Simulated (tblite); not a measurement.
# Run report: C6H18Si4, geometry relaxation (part 1 of 2)

- system: C6H18Si4, SMILES C=C[Si]1(C(C)(C)C)[SiH2][SiH2][SiH2]1
- method: GFN2-xTB geometry optimisation, gas phase (tblite 0.8.0)

It belongs to a series of runs on one base structure; here: constitutional isomer.

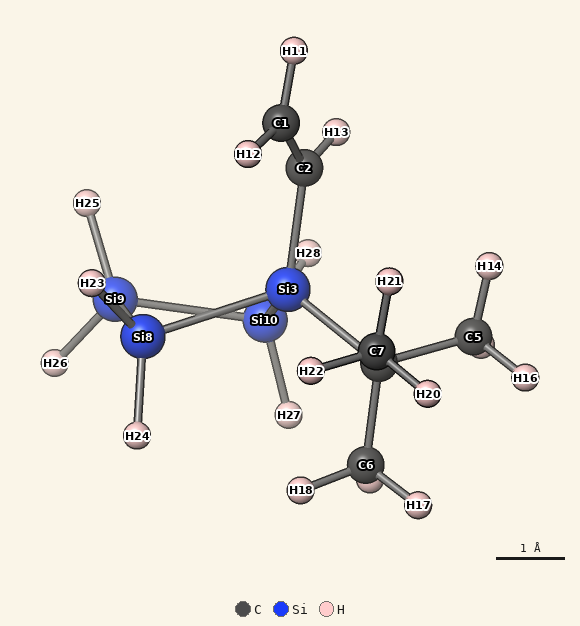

**Figure 1.** The input geometry (ball-and-stick view, seen at a tilt; atoms are numbered from 1 in the order of the input). Bond lengths as drawn: C–C 1.34 to 1.55 Å, C–H 1.07 to 1.10 Å, C–Si 1.84 to 1.93 Å, H–Si 1.49 to 1.50 Å and Si–Si 2.28 to 2.30 Å.

Input file
```
{"job": {"kind": "relax", "xc": "GFN2-xTB", "basis": "xTB"}, "charge": 0, "multiplicity": 1}
C     -1.017800     2.814500     0.889800
C     -1.021900     1.940900    -0.127100
Si    -0.502200     0.177000    -0.013400
C      1.409900    -0.064900    -0.078000
C      2.001300     0.549100    -1.352200
C      1.814700    -1.565400    -0.041500
C      2.085800     0.625100     1.137300
Si    -1.573700    -0.994300     1.633800
Si    -3.236000    -1.414100     0.116500
Si    -1.669100    -1.124500    -1.512000
H     -1.343400     3.842600     0.719200
H     -0.728800     2.559500     1.905100
H     -1.329000     2.271800    -1.095700
H      1.800200     1.625000    -1.425400
H      1.589000     0.089000    -2.258900
H      3.088600     0.427200    -1.380600
H      2.911900    -1.668400    -0.064300
H      1.471000    -2.070900     0.871400
H      1.421300    -2.112900    -0.891700
H      3.177800     0.485600     1.123600
H      1.893100     1.708100     1.152000
H      1.724000     0.217700     2.094700
H     -1.975700    -0.171100     2.818200
H     -0.840200    -2.235700     2.011700
H     -4.288000    -0.348600     0.099800
H     -3.819800    -2.787100     0.188800
H     -0.935100    -2.373700    -1.848900
H     -2.128700    -0.374400    -2.713900
```

The first line tells a small driver script what to run in tblite; the rest is the geometry in Å.

Run on 1 CPU thread, shared host.

Launched with:
```bash
OMP_NUM_THREADS=1 python <driver script> task.json out
```

What the program printed
```
step      E/eV     max force
  0    -783.91309    1.680
  1    -784.06352    1.169
  2    -784.13804    0.750
  3    -784.17038    0.504
  4    -784.25452    0.689
  5    -784.29004    0.588
  6    -784.32997    0.552
  7    -784.35793    0.402
  8    -784.37742    0.293
  9    -784.38828    0.174
 10    -784.39574    0.217
 11    -784.40063    0.160
 12    -784.40426    0.133
 13    -784.40729    0.131
 14    -784.40998    0.135
 15    -784.41197    0.104
 16    -784.41323    0.073
 17    -784.41433    0.094
 18    -784.41586    0.115
 19    -784.41802    0.161
 20    -784.42068    0.151
 21    -784.42347    0.091
 22    -784.42635    0.092
 23    -784.42946    0.135
 24    -784.43267    0.163
 25    -784.43564    0.125
 26    -784.43835    0.093
 27    -784.44121    0.106
 28    -784.44445    0.157
 29    -784.44779    0.175
 30    -784.45088    0.154
 31    -784.45350    0.119
 32    -784.45554    0.102
 33    -784.45715    0.096
 34    -784.45854    0.088
 35    -784.45991    0.082
 36    -784.46149    0.094
 37    -784.46335    0.089
 38    -784.46534    0.106
 39    -784.46728    0.116
 40    -784.46919    0.099
 41    -784.47137    0.087
 42    -784.47406    0.128
 43    -784.47687    0.142
 44    -784.47906    0.118
 45    -784.48046    0.075
 46    -784.48139    0.085
 47    -784.48250    0.079
 48    -784.48360    0.056
 49    -784.48477    0.056
 50    -784.48527    0.051
 51    -784.48601    0.049
 52    -784.48650    0.053
 53    -784.48702    0.053
 54    -784.48758    0.057
 55    -784.48835    0.066
 56    -784.48932    0.068
 57    -784.49036    0.070
 58    -784.49121    0.058
 59    -784.49187    0.051
 60    -784.49251    0.053
 61    -784.49329    0.066
 62    -784.49429    0.090
 63    -784.49553    0.087
 64    -784.49704    0.083
 65    -784.49895    0.099
 66    -784.50129    0.112
 67    -784.50380    0.118
 68    -784.50495    0.233
 69    -784.50842    0.106
 70    -784.51111    0.095
 71    -784.51605    0.108
 72    -784.51809    0.122
 73    -784.52024    0.130
 74    -784.52184    0.075
 75    -784.52311    0.084
 76    -784.52407    0.074
 77    -784.52549    0.103
 78    -784.52674    0.111
 79    -784.52866    0.100
 80    -784.53008    0.075
 81    -784.53096    0.049
 82    -784.53145    0.048
 83    -784.53196    0.049
 84    -784.53259    0.057
 85    -784.53329    0.058
 86    -784.53405    0.070
 87    -784.53497    0.072
 88    -784.53607    0.090
 89    -784.53718    0.089
 90    -784.53805    0.070
 91    -784.53869    0.061
 92    -784.53918    0.053
 93    -784.53965    0.049
 94    -784.54007    0.055
 95    -784.54053    0.057
 96    -784.54095    0.056
 97    -784.54136    0.054
 98    -784.54176    0.045
 99    -784.54209    0.054
100    -784.54234    0.028
101    -784.54251    0.029
102    -784.54267    0.025
103    -784.54286    0.032
104    -784.54316    0.034
105    -784.54344    0.026
106    -784.54362    0.023
107    -784.54371    0.016
108    -784.54377    0.014
109    -784.54382    0.015
110    -784.54388    0.014
111    -784.54395    0.023
112    -784.54405    0.028
113    -784.54416    0.023
114    -784.54427    0.020
115    -784.54435    0.017
116    -784.54444    0.019
117    -784.54453    0.022
118    -784.54464    0.016
119    -784.54472    0.016
120    -784.54481    0.016
121    -784.54490    0.016
122    -784.54497    0.013
123    -784.54502    0.014
124    -784.54506    0.012
125    -784.54511    0.013
126    -784.54517    0.015
127    -784.54523    0.014
128    -784.54529    0.018
129    -784.54536    0.021
130    -784.54544    0.019
131    -784.54553    0.019
132    -784.54564    0.021
133    -784.54578    0.028
134    -784.54594    0.033
135    -784.54616    0.036
136    -784.54639    0.031
137    -784.54659    0.032
138    -784.54673    0.030
139    -784.54687    0.031
140    -784.54702    0.033
141    -784.54722    0.035
142    -784.54747    0.045
143    -784.54782    0.047
144    -784.54824    0.044
145    -784.54861    0.056
146    -784.54876    0.076
147    -784.54915    0.034
148    -784.54931    0.029
149    -784.54961    0.027
150    -784.54980    0.039
151    -784.55002    0.036
152    -784.55023    0.029
153    -784.55050    0.029
154    -784.55075    0.035
155    -784.55108    0.041
156    -784.55144    0.057
157    -784.55197    0.047
158    -784.55262    0.048
159    -784.55348    0.060
160    -784.55387    0.047
161    -784.55429    0.039
162    -784.55458    0.054
163    -784.55485    0.038
164    -784.55505    0.040
165    -784.55522    0.046
166    -784.55549    0.039
167    -784.55586    0.057
168    -784.55649    0.060
169    -784.55724    0.091
170    -784.55795    0.089
171    -784.55826    0.119
172    -784.55930    0.121
173    -784.55999    0.068
174    -784.56063    0.062
175    -784.56103    0.042
176    -784.56134    0.028
177    -784.56162    0.038
178    -784.56173    0.064
179    -784.56199    0.027
180    -784.56215    0.026
181    -784.56242    0.023
182    -784.56261    0.028
183    -784.56294    0.030
184    -784.56325    0.029
185    -784.56354    0.034
186    -784.56384    0.040
187    -784.56411    0.046
188    -784.56432    0.048
189    -784.56451    0.027
190    -784.56465    0.022
191    -784.56474    0.019
192    -784.56484    0.017
193    -784.56491    0.014
194    -784.56497    0.016
195    -784.56504    0.020
196    -784.56513    0.019
197    -784.56520    0.020
198    -784.56529    0.026
199    -784.56541    0.026
200    -784.56552    0.032
201    -784.56562    0.026
202    -784.56569    0.031
203    -784.56575    0.017
204    -784.56581    0.017
205    -784.56588    0.018
206    -784.56597    0.019
207    -784.56606    0.019
208    -784.56615    0.014
209    -784.56625    0.018
210    -784.56635    0.018
211    -784.56644    0.022
212    -784.56651    0.021
213    -784.56660    0.027
214    -784.56669    0.022
215    -784.56683    0.027
216    -784.56689    0.019
217    -784.56701    0.020
218    -784.56711    0.022
219    -784.56723    0.021
220    -784.56733    0.018
221    -784.56739    0.016
222    -784.56743    0.015
223    -784.56748    0.013
224    -784.56755    0.013
225    -784.56761    0.014
226    -784.56768    0.017
227    -784.56773    0.021
228    -784.56780    0.022
229    -784.56788    0.018
230    -784.56797    0.021
231    -784.56806    0.024
232    -784.56814    0.022
233    -784.56822    0.021
234    -784.56828    0.018
235    -784.56834    0.014
236    -784.56839    0.014
237    -784.56844    0.014
238    -784.56848    0.023
239    -784.56851    0.017
240    -784.56855    0.014
241    -784.56861    0.012
242    -784.56864    0.011
243    -784.56869    0.013
244    -784.56873    0.013
245    -784.56877    0.012
246    -784.56882    0.013
247    -784.56888    0.015
248    -784.56895    0.017
249    -784.56902    0.015
250    -784.56908    0.015
251    -784.56913    0.016
252    -784.56917    0.016
253    -784.56921    0.017
254    -784.56926    0.014
255    -784.56930    0.018
256    -784.56934    0.021
257    -784.56939    0.023
258    -784.56945    0.020
259    -784.56953    0.018
260    -784.56961    0.019
261    -784.56968    0.020
262    -784.56975    0.021
263    -784.56983    0.016
264    -784.56988    0.022
265    -784.56992    0.018
266    -784.56997    0.012
267    -784.57002    0.014
268    -784.57006    0.019
269    -784.57012    0.017
270    -784.57018    0.019
271    -784.57025    0.018
272    -784.57031    0.012
273    -784.57037    0.014
274    -784.57042    0.016
275    -784.57045    0.019
276    -784.57049    0.023
277    -784.57052    0.012
278    -784.57058    0.010
```

Trajectory as extended XYZ (Å, eV, eV/Å), 8 of the 279 frames kept, from step=0 to step=278
```
28
Properties=species:S:1:pos:R:3:forces:R:3 step=0 energy=-783.91309
C    -1.0178    2.8145    0.8898   -0.2400  -0.1210  -0.7670
C    -1.0219    1.9409   -0.1271    0.2090   1.2340   1.1200
Si   -0.5022    0.1770   -0.0134    1.2810  -0.8700  -0.0580
C     1.4099   -0.0649   -0.0780    1.0440  -0.0770   0.4130
C     2.0013    0.5491   -1.3522   -0.0370   0.1750  -0.2920
C     1.8147   -1.5654   -0.0415    0.0640   0.3200   0.2910
C     2.0858    0.6251    1.1373   -0.0810   0.0080   0.1080
Si   -1.5737   -0.9943    1.6338   -0.0850   0.1540   1.5000
Si   -3.2360   -1.4141    0.1165   -1.1260  -0.6810   0.1490
Si   -1.6691   -1.1245   -1.5120    0.0870   0.1440  -1.3600
H    -1.3434    3.8426    0.7192    0.1310  -0.2890   0.2370
H    -0.7288    2.5595    1.9051   -0.0500  -0.0110  -0.3710
H    -1.3290    2.2718   -1.0957   -0.1860   0.3340  -0.3540
H     1.8002    1.6250   -1.4254   -0.0420  -0.2340   0.1740
H     1.5890    0.0890   -2.2589    0.0460  -0.0140   0.2820
H     3.0886    0.4272   -1.3806   -0.1450  -0.0540   0.0440
H     2.9119   -1.6684   -0.0643   -0.3770   0.1540  -0.0180
H     1.4710   -2.0709    0.8714   -0.0050   0.3050  -0.2390
H     1.4213   -2.1129   -0.8917   -0.0970   0.0810  -0.0870
H     3.1778    0.4856    1.1236   -0.3570   0.0100  -0.1180
H     1.8931    1.7081    1.1520   -0.0070  -0.3760  -0.1360
H     1.7240    0.2177    2.0947    0.0170   0.0460  -0.4160
H    -1.9757   -0.1711    2.8182    0.2270  -0.4960  -0.1340
H    -0.8402   -2.2357    2.0117   -0.2490   0.3870   0.1650
H    -4.2880   -0.3486    0.0998    0.2160  -0.5270   0.0190
H    -3.8198   -2.7871    0.1888   -0.1380   0.5050  -0.0150
H    -0.9351   -2.3737   -1.8489   -0.2870   0.3330  -0.1840
H    -2.1287   -0.3744   -2.7139    0.1870  -0.4420   0.0460
28
Properties=species:S:1:pos:R:3:forces:R:3 step=40 energy=-784.46919
C    -0.9128    2.7596    0.8766   -0.0270  -0.0410  -0.0020
C    -0.7956    1.9578   -0.1701   -0.0660   0.0310   0.0410
Si   -0.4527    0.0919   -0.0384    0.0000   0.0900   0.0000
C     1.4838   -0.0576   -0.0775    0.0620   0.0110   0.0160
C     2.0418    0.5800   -1.3502    0.0060  -0.0020  -0.0170
C     1.8612   -1.5356   -0.0379    0.0110  -0.0270  -0.0100
C     2.1013    0.6554    1.1263    0.0160   0.0040   0.0400
Si   -1.6899   -0.9059    1.7328    0.0180  -0.0010  -0.0080
Si   -3.2599   -1.6433    0.1436    0.0010   0.0390  -0.0020
Si   -1.7994   -1.0761   -1.6110    0.0040  -0.0110   0.0110
H    -1.1110    3.8191    0.7982   -0.0140  -0.0180  -0.0390
H    -0.8209    2.3805    1.8821    0.0380   0.0140   0.0180
H    -0.9352    2.3852   -1.1572    0.0730  -0.0100   0.0090
H     1.8047    1.6410   -1.3792   -0.0330   0.0220  -0.0150
H     1.6302    0.1101   -2.2401   -0.0470  -0.0320  -0.0280
H     3.1273    0.4837   -1.3931    0.0000  -0.0410   0.0450
H     2.9424   -1.6697   -0.0642    0.0310   0.0550   0.0000
H     1.4913   -2.0026    0.8727   -0.0310  -0.0170   0.0010
H     1.4412   -2.0646   -0.8913   -0.0290  -0.0090   0.0010
H     3.1896    0.5773    1.1096   -0.0210  -0.0340  -0.0480
H     1.8460    1.7136    1.1214   -0.0320  -0.0090  -0.0060
H     1.7536    0.2246    2.0630   -0.0520  -0.0300   0.0050
H    -2.1713   -0.0648    2.8379    0.0110  -0.0070  -0.0180
H    -0.9963   -1.9959    2.4396    0.0050   0.0160   0.0150
H    -4.4501   -0.7732    0.1422    0.0040  -0.0840   0.0030
H    -3.8258   -3.0001    0.2292    0.0530   0.0830  -0.0040
H    -1.1640   -2.2356   -2.2573    0.0050   0.0220  -0.0200
H    -2.3505   -0.3272   -2.7495    0.0130  -0.0140   0.0120
28
Properties=species:S:1:pos:R:3:forces:R:3 step=79 energy=-784.52866
C    -1.0079    2.9314    0.8775   -0.0270   0.0010  -0.0710
C    -0.6463    2.1624   -0.1382   -0.0040   0.0550   0.0450
Si   -0.4780    0.2772   -0.0263    0.0950  -0.0050  -0.0310
C     1.4298   -0.0878   -0.0918   -0.0430  -0.0240  -0.0460
C     2.0534    0.4719   -1.3707   -0.0240   0.0200  -0.0010
C     1.6454   -1.5992   -0.0688    0.0080   0.0050   0.0180
C     2.1185    0.5354    1.1214   -0.0300  -0.0110  -0.0230
Si   -1.6851   -0.7344    1.7508    0.0150  -0.0270   0.0120
Si   -3.0055   -1.8760    0.1720   -0.0360  -0.0460   0.0340
Si   -1.8145   -0.8945   -1.6009    0.0000  -0.0170  -0.0300
H    -1.1242    4.0015    0.7935    0.0200   0.0300  -0.0290
H    -1.2167    2.5240    1.8529    0.0080  -0.0500   0.0190
H    -0.4618    2.6386   -1.0966    0.0000  -0.0320   0.0470
H     1.8905    1.5453   -1.4488    0.0160  -0.0080   0.0240
H     1.6215   -0.0037   -2.2514    0.0160   0.0210   0.0410
H     3.1311    0.2947   -1.3787   -0.0630  -0.0100  -0.0210
H     2.7101   -1.8340   -0.0565    0.0030  -0.0030  -0.0120
H     1.1946   -2.0444    0.8163   -0.0110  -0.0100   0.0050
H     1.2074   -2.0668   -0.9495   -0.0070   0.0020   0.0280
H     3.1962    0.3781    1.0759    0.0080  -0.0010   0.0040
H     1.9310    1.6064    1.1645    0.0180   0.0170  -0.0100
H     1.7495    0.0884    2.0418   -0.0160  -0.0040   0.0310
H    -2.4068    0.1810    2.6464    0.0070  -0.0260   0.0060
H    -0.9397   -1.5872    2.6931   -0.0110   0.0400  -0.0100
H    -4.4539   -1.6203    0.2267    0.0540   0.0160  -0.0130
H    -2.9513   -3.3467    0.2380    0.0120   0.0570  -0.0070
H    -1.1339   -1.8501   -2.4897    0.0060   0.0280  -0.0110
H    -2.5744   -0.0637   -2.5448   -0.0130  -0.0170   0.0000
```

The GFN2-xTB geometry optimisation behind this (28 atoms in its input) took 8.6 s on one thread of Arm Neoverse N1, with a peak memory of 0.19 GiB. The machine was shared with other jobs, which can slow a run.
